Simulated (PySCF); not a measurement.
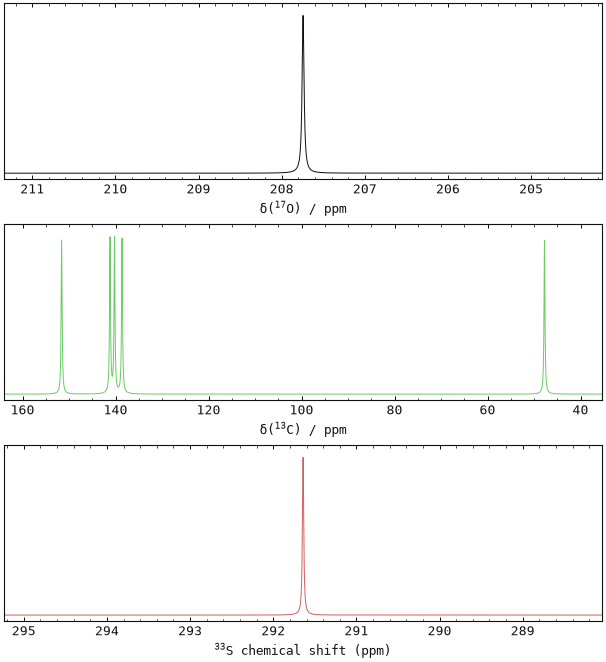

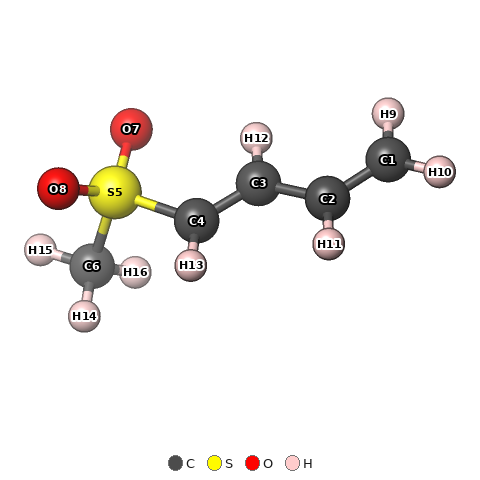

Spectrum and numbered structure of C₅H₈O₂S, SMILES C=C/C=C/S(C)(=O)=O. GIAO shifts, PBE0/pcSseg-1 (IEF-PCM benzene), PySCF 2.14.0, at a PBE0-D3(BJ)/def2-SVP geometry (no frequency check), against H₂O for ¹⁷O, TMS for ¹³C and CS₂ for ³³S computed at the same level (¹⁷O: a single water molecule, while the usual scale starts at liquid water and gives values some tens of ppm lower). fully decoupled, line heights follow the number of nuclei, widths are arbitrary (no quadrupolar broadening); values of one conformer, averaged over nuclei that symmetry or rotation about single bonds exchange, these motions taken as fast; other conformers aren't averaged in.

### Where does the ¹⁷O line lie?

At 207.7 ppm (O7 and O8).

### Which atoms give which ¹³C line?

```csv
δ (ppm),nuclei,atoms
151.6,1,C3
141.2,1,C2
140.2,1,C1
138.6,1,C4
47.7,1,C6
```

The order of signals that lie close, as those under 2 ppm apart, is within the error of the method.

### Where does the ³³S line lie?

At 291.6 ppm (S5).

The PBE0/pcSseg-1 NMR shielding run behind this (16 atoms in its input) needed 31 s of wall time on one thread of AMD EPYC 7R43, with a peak memory of 0.96 GiB. The host was shared with other jobs, which can slow a run.
